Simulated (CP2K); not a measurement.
# A workflow on CH5AlF2Si (SMILES C[SiH2][Al]([F])[F]), part 2 of 2

CP2K 2026.2.

## Step 6: A geometry optimisation at PM3 (held atoms (6, 1), held value 2.1733 angstrom, restraint k 0.5 a.u.) (run 5)

job.inp reads:

```
&GLOBAL
  PROJECT job
  RUN_TYPE GEO_OPT
  PRINT_LEVEL LOW
&END GLOBAL

&FORCE_EVAL
  METHOD Quickstep
  &DFT
    &QS
      METHOD PM3
      EPS_DEFAULT 1.0E-10
      &SE
        &COULOMB
          CUTOFF [angstrom] 50
          RC_RANGE [angstrom] 0
        &END COULOMB
        &EXCHANGE
          CUTOFF [angstrom] 50
          RC_RANGE [angstrom] 0
        &END EXCHANGE
      &END SE
    &END QS
    &POISSON
      PERIODIC NONE
      POISSON_SOLVER ANALYTIC
    &END POISSON
    &SCF
      SCF_GUESS ATOMIC
      EPS_SCF 1.0E-06
      MAX_SCF 100
      ADDED_MOS 2
      &DIAGONALIZATION
        ALGORITHM STANDARD
      &END DIAGONALIZATION
      &MIXING
        METHOD DIRECT_P_MIXING
        ALPHA 0.4
      &END MIXING
    &END SCF
    &PRINT
      &MOMENTS
        PERIODIC F
        REFERENCE COM
        MAX_MOMENT 1
      &END MOMENTS
      &MULLIKEN OFF
      &END MULLIKEN
      &HIRSHFELD OFF
      &END HIRSHFELD
    &END PRINT
  &END DFT
  # atoms, cell and kinds
  &SUBSYS
    &CELL
      ABC 11.3 12.6 13.4
      PERIODIC NONE
    &END CELL
    &COORD
      C     -1.233251     1.080978     0.767787
      Si    -0.185161     1.585108    -0.743593
      Al     0.122809    -0.383282    -2.091243
      F     -0.471651    -1.880542    -1.695853
      F      0.955669    -0.406782    -3.525673
      H     -0.238940    -0.472380     1.917420
      H     -1.417461     1.918678     1.433307
      H     -2.196931     0.686878     0.456477
      H     -0.886941     2.684448    -1.442173
      H      1.077409     2.177088    -0.249883
    &END COORD
    &TOPOLOGY
      &CENTER_COORDINATES
      &END CENTER_COORDINATES
    &END TOPOLOGY
    &COLVAR
      &DISTANCE
        ATOMS 6 1
      &END DISTANCE
    &END COLVAR
  &END SUBSYS
&END FORCE_EVAL

# ionic moves
&MOTION
  &GEO_OPT
    OPTIMIZER BFGS
    MAX_ITER 100
    MAX_FORCE 0.001
    RMS_FORCE 6.7E-04
  &END GEO_OPT
  &CONSTRAINT
    &COLLECTIVE
      COLVAR 1
      INTERMOLECULAR T
      TARGET [angstrom] 2.1733
      &RESTRAINT
        K 0.5
      &END RESTRAINT
    &END COLLECTIVE
  &END CONSTRAINT
  &PRINT
    &TRAJECTORY
      &EACH
        GEO_OPT 1
      &END EACH
    &END TRAJECTORY
    &FORCES ON
      &EACH
        GEO_OPT 1
      &END EACH
    &END FORCES
    &RESTART OFF
    &END RESTART
    &RESTART_HISTORY OFF
    &END RESTART_HISTORY
  &END PRINT
&END MOTION
```

On the command line:

```console
$ OMP_NUM_THREADS=1 cp2k.psmp job.inp > job.out
```

Log:

```text
CP2K| version string:                                       CP2K version 2026.2
 CP2K| Input file name                                                   job.inp

[... 177 lines left out ...]
 SE_DIPOLE| Dipole type                                             non-periodic
[... 616 lines left out ...]
  Step     Update method      Time    Convergence         Total energy    Change
[... 596 lines left out ...]
 OPT| Convergence limit for maximum gradient                        0.0010000000
[... 714 lines left out ...]
 OPT| Total energy [hartree]                                      -44.0926322811
[... 641 lines left out ...]
 write_final_structure: Done!
[... 27 lines left out ...]
 -------------------------------------------------------------------------------
```

Wall time 5.7 s (1 thread of Intel Xeon Platinum 8375C at 2.90GHz (Ice Lake), shared host); peak memory 0.18 GiB.

No converged result was reached.

## Step 7: A structure relaxation at PM3 (held atoms (6, 1), held value 2.7166 angstrom, restraint k 0.5 a.u.) (run 6)

job.inp reads:

```
&GLOBAL
   PROJECT_NAME job
   RUN_TYPE GEO_OPT
   PRINT_LEVEL LOW
&END GLOBAL

# ionic moves
&MOTION
   &GEO_OPT
      OPTIMIZER BFGS
      MAX_ITER 100
      MAX_FORCE 0.001
      RMS_FORCE 6.7E-04
   &END GEO_OPT
   &CONSTRAINT
      &COLLECTIVE
         COLVAR 1
         INTERMOLECULAR T
         TARGET [angstrom] 2.7166
         &RESTRAINT
            K 0.5
         &END RESTRAINT
      &END COLLECTIVE
   &END CONSTRAINT
   &PRINT
      &TRAJECTORY
         &EACH
            GEO_OPT 1
         &END EACH
      &END TRAJECTORY
      &FORCES ON
         &EACH
            GEO_OPT 1
         &END EACH
      &END FORCES
      &RESTART OFF
      &END RESTART
      &RESTART_HISTORY OFF
      &END RESTART_HISTORY
   &END PRINT
&END MOTION

&FORCE_EVAL
   METHOD Quickstep
   &DFT
      CHARGE 0
      MULTIPLICITY 1
      &QS
         METHOD PM3
         EPS_DEFAULT 1.0E-10
         &SE
            &COULOMB
               CUTOFF [angstrom] 50
               RC_RANGE [angstrom] 0
            &END COULOMB
            &EXCHANGE
               CUTOFF [angstrom] 50
               RC_RANGE [angstrom] 0
            &END EXCHANGE
         &END SE
      &END QS
      &POISSON
         PERIODIC NONE
         POISSON_SOLVER ANALYTIC
      &END POISSON
      # self-consistent field
      &SCF
         SCF_GUESS ATOMIC
         EPS_SCF 1.0E-06
         MAX_SCF 100
         ADDED_MOS 2
         &DIAGONALIZATION
            ALGORITHM STANDARD
         &END DIAGONALIZATION
         &MIXING
            METHOD DIRECT_P_MIXING
            ALPHA 0.4
         &END MIXING
      &END SCF
      &PRINT
         &MOMENTS
            PERIODIC F
            REFERENCE COM
            MAX_MOMENT 1
         &END MOMENTS
         &MULLIKEN OFF
         &END MULLIKEN
         &HIRSHFELD OFF
         &END HIRSHFELD
      &END PRINT
   &END DFT
   &SUBSYS
      &CELL
         ABC [angstrom] 11.3 12.6 13.7
         PERIODIC NONE
      &END CELL
      &COORD
         C     -1.481818     1.469300     0.480392
         Si    -0.433728     1.973430    -1.030988
         Al    -0.125758     0.005040    -2.378638
         F     -0.720218    -1.492220    -1.983248
         F      0.707102    -0.018460    -3.813068
         H     -0.238940    -0.472380     1.917420
         H     -1.666028     2.307000     1.145912
         H     -2.445498     1.075200     0.169082
         H     -1.135508     3.072770    -1.729568
         H      0.828842     2.565410    -0.537278
      &END COORD
      &TOPOLOGY
         &CENTER_COORDINATES
         &END CENTER_COORDINATES
      &END TOPOLOGY
      &COLVAR
         &DISTANCE
            ATOMS 6 1
         &END DISTANCE
      &END COLVAR
   &END SUBSYS
&END FORCE_EVAL
```

On the command line:

```console
$ OMP_NUM_THREADS=1 cp2k.psmp -i job.inp -o job.out
```

Log:

```text
CP2K| version string:                                       CP2K version 2026.2
[...]
 GLOBAL| Method name                                                        CP2K
[...]
 GLOBAL| Run type                                                        GEO_OPT
[...]
                             - Atoms:                                         10
[...]
                             - Spherical basis functions:                     25
[...]
 Number of electrons:                                                         30
[...]
     1 P_Mix/Diag. 0.40E+00    0.0     0.71807179       -39.4846008710 -3.95E+01
[...]
  *** SCF run converged in    18 steps ***
[...]
 ENERGY| Total FORCE_EVAL ( QS ) energy [hartree]            -43.917819507758395
[...]
 OPT| Step number                                                              0
[...]
 OPT| Total energy [hartree]                                      -43.9178195078
[...]
 OPT| Step number                                                             44
[...]
 OPT| Total energy [hartree]                                      -43.9442015716
[...]
     8 DIIS/Diag.  0.12E-06    0.0     0.00000022       -43.9450110699 -2.08E-12
  *** SCF run converged in     8 steps ***
  Core-core repulsion energy [eV]:                           1553.42728133667129
  Core Hamiltonian energy [eV]:                             -2007.00778098577780
  Two-electron integral energy [eV]:                        -1484.44813031163676
  Electronic energy [eV]:                                   -2749.23184614159618
  Total energy [eV]:                                        -1195.80456480492467
  Atomic reference energy [eV]:                              1194.77665307405528
  Heat of formation [kcal/mol]:                               -23.70420951476842
[...]
 ENERGY| Total FORCE_EVAL ( QS ) energy [hartree]            -43.944201744321042
[...]
```

It took 3.3 s on 1 thread of Intel Xeon Platinum 8375C at 2.90GHz (Ice Lake), shared host; peak memory 0.18 GiB.

Steps, from the record of the run:

```tsv
step	energy from the first frame kept (eV)
1	0.0000
3	-3.3303
5	-3.4508
7	-3.4734
9	-3.4894
11	-3.5011
13	-3.5158
15	-3.5254
17	-3.5326
19	-3.5554
21	-3.5852
23	-3.6169
25	-3.6442
27	-3.6558
29	-3.6605
31	-3.6632
33	-3.6641
35	-3.6645
37	-3.6646
39	-3.6647
41	-3.6647
43	-3.6647
45	-3.6648
46	-3.6648
```

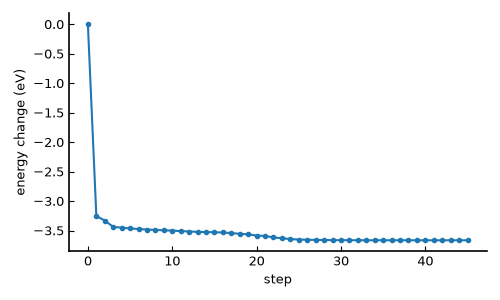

Energy along the run.

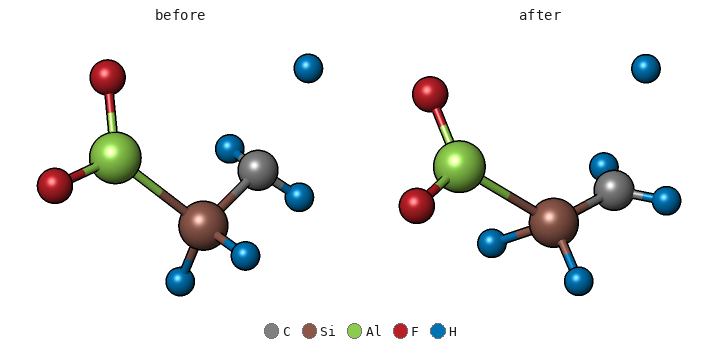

Before and after, at one scale.

After the run. Bond lengths: C1–Si2 1.743 Å, Si2–Al3 2.473 Å, Al3–F4 1.649 Å, Al3–F5 1.650 Å, C1–H7 1.085 Å, C1–H8 1.084 Å, Si2–H9 1.519 Å, Si2–H10 1.493 Å. Some angles: C1–Si2–Al3 129.5°, Si2–Al3–F4 123.4°, Si2–Al3–F5 119.6°, F4–Al3–F5 116.6°, C1–Si2–H9 111.9°, C1–Si2–H10 111.9°, Al3–Si2–H9 73.2°, Al3–Si2–H10 113.3°, Si2–C1–H7 122.7°, Si2–C1–H8 124.6°.

## Step 8: Summary of results

What follows sums up all 2 parts.

| quantity | value |
| --- | --- |
| run 1, PM3: total energy at the end | -44.17858 Eh |
| run 1, PM3: dipole moment | 0.71 D |
| run 1, PM3: heat of formation | -170.3 kcal/mol |
| run 2, PM3: total energy at the end | -44.15522 Eh |
| run 2, PM3: dipole moment | 0.72 D |
| run 2, PM3: heat of formation | -157.6 kcal/mol |
| run 3, PM3: total energy at the end | -44.10745 Eh |
| run 3, PM3: dipole moment | 0.67 D |
| run 3, PM3: heat of formation | -129.1 kcal/mol |
| run 4, PM3: total energy at the end | -44.05443 Eh |
| run 4, PM3: dipole moment | 1.62 D |
| run 4, PM3: heat of formation | -96.0 kcal/mol |
| run 6, PM3: total energy at the end | -43.94420 Eh |
| run 6, PM3: dipole moment | 2.21 D |
| run 6, PM3: heat of formation | -23.7 kcal/mol |
| run 5, PM3 | no result (not converged) |

**Reading.** 1 of the 6 runs did not end normally.
